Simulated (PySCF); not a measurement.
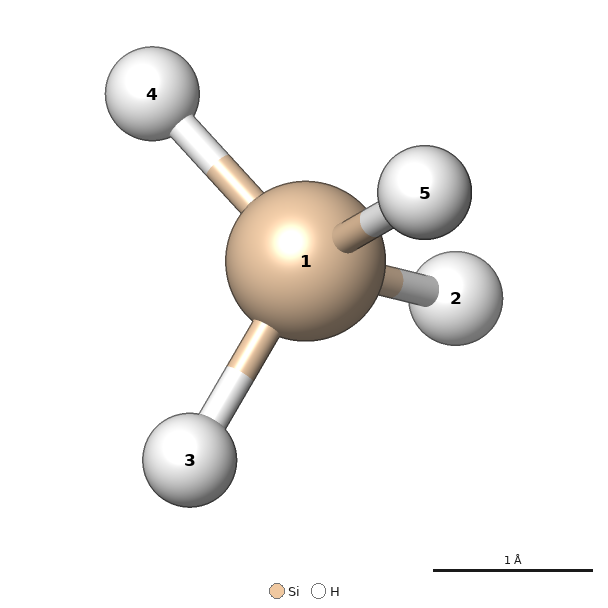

The view is orthographic, and the bar gives the scale. Computed geometry: PBE0-D4/def2-TZVP optimisation. No frequency run is at hand to confirm it as a minimum.

Reconstruct the coordinates (Å) as seen: x to the right, y up, z towards the viewer, origin at the mean of the atomic positions.

```xyz
5
SiH4
Si   0.00   0.00   0.00
H    0.95  -0.23  -1.12
H   -0.73  -1.26   0.30
H   -0.97   1.06  -0.39
H    0.75   0.43   1.20
```

The PBE0-D4/def2-TZVP relaxation behind this (5 atoms in its input) took 3.1 s of wall time on 4 threads of Arm Neoverse V2. The host was shared, so the time is rough.
